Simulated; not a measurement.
**Single-point calculation, with input and output: GaNiP (part 1 of 3)**

The run: single-point calculation of GaNiP (slab, 3 atoms in the cell). Method and program: DFT PBE+D3(BJ), scalar-relativistic, plane waves, PAW, PAW set soft_1, spin-polarised.

Figures and captions count atoms from 1; the log counts them from 0 in places.

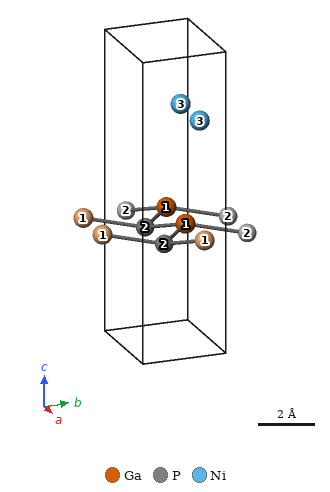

**Figure 1.** The structure (ball-and-stick view of the 2 × 1 repeat of the cell, with the vacuum cut short, seen slightly off an axis; neighbours outside the cell are drawn fainter; atoms are numbered from 1 in the order of the input). An atom can appear more than once, as a periodic image.

Input file:
```yaml
crystal:
  lattice:
    - [3.8812079124, 0.0, 0.0]
    - [-1.9406039562, 3.3612246495, 0.0]
    - [0.0, 0.0, 17.3968048773]
  atoms:
    - { symbol: Ga, position: [0.3333333333, 0.6666666667, 0.2527363449] }
    - { symbol: P, position: [0.6666666667, 0.3333333333, 0.2299272785] }
    - { symbol: Ni, position: [1.1111111111, -0.1111111111, 0.4544975318], spin: 2.0 }
basis:
  ecutwfc: 420
kpoints:
  mp_grid: { grid: [9, 9, 1] }
hamiltonian:
  xc: pbe
  pseudopotentials: { kind: paw, paw: { folder: soft_1 } }
  dispersion: d3bj
scf:
  occupations: { method: gaussian, width: 0.05 }
output:
  forces: true
  eigenvalues: true
  populations: true
magnetization:
  spin_polarized: true
efield:
  axis: 3
  dipole_correction: true
  ramp_width: 0.04
```

Run on 1 thread of Intel Xeon (Sapphire Rapids), 32 GiB of memory available, shared host.

Launched with:
```bash
dft run input.yaml --threads 1 --pin off --max-ram 3072MiB --backend cpu --events-out ev --progress --plain --runs-dir out
```

Log:
```
Engine: dft, x86_64-unknown-linux-gnu
Pseudopotentials: kind: paw
Pseudopotential: Ga, paw, valence charge 13, recommended cutoff 420 eV (normal), [file]
Pseudopotential: P, paw, valence charge 5, recommended cutoff 420 eV (normal), [file]
Pseudopotential: Ni, paw, valence charge 18, recommended cutoff 420 eV (normal), [file]
Functional definition: PBE
  parameter kappa = 0.804
  parameter beta = 0.06672455060314922
  exchange = pbe_x(kappa = kappa, mu = beta*pi^2/3)
  correlation = pbe_c(beta = beta)
Crystal: 3 atoms, lattice volume = 226.952 Å³
Basis set: ecut = 420 eV, 4475 PW (Γ), exchange–correlation on 54×54×240 points (8 copies of the dense FFT grid, shifted against one another)
Bands: 23, of which v1, the nominal top of the filled ones, is band 18 counted from 1 (17 counted from 0)
Symmetry: 2 space group operations
k-points: 25 of 81 (time reversal used)
Non-local potential: Ga, projectors of the file, l = 0: 2, l = 1: 2, l = 2: 3, l = 3: 1
Non-local potential: P, projectors of the file, l = 0: 2, l = 1: 2, l = 2: 1
Non-local potential: Ni, projectors of the file, l = 0: 3, l = 1: 2, l = 2: 3, l = 3: 1
PAW form: soft (Blöchl's): semilocal exchange-correlation on the pseudo side does not see the compensation charge
PAW one-centre angular grid: Ga, 590 points (default); XC on 64 Gauss nodes
PAW one-centre angular grid: P, 110 points (default); XC on 64 Gauss nodes
PAW one-centre angular grid: Ni, 590 points (default); XC on 64 Gauss nodes
Starting moments: Σ|m| = 2 μB on 1 of 3 sites
Initial wavefunctions: pseudopotential atomic-orbital guess
Functional: x = pbe(κ = 0.804, μ = 0.2195149727645171), c = pbe(β = 0.06672455060314922)
```

The PBE+D3(BJ) single point behind this (3 atoms in its input) took 1.8 min on one thread of Intel Xeon Platinum 8488C (Sapphire Rapids). The machine was shared, and the program was a development build.
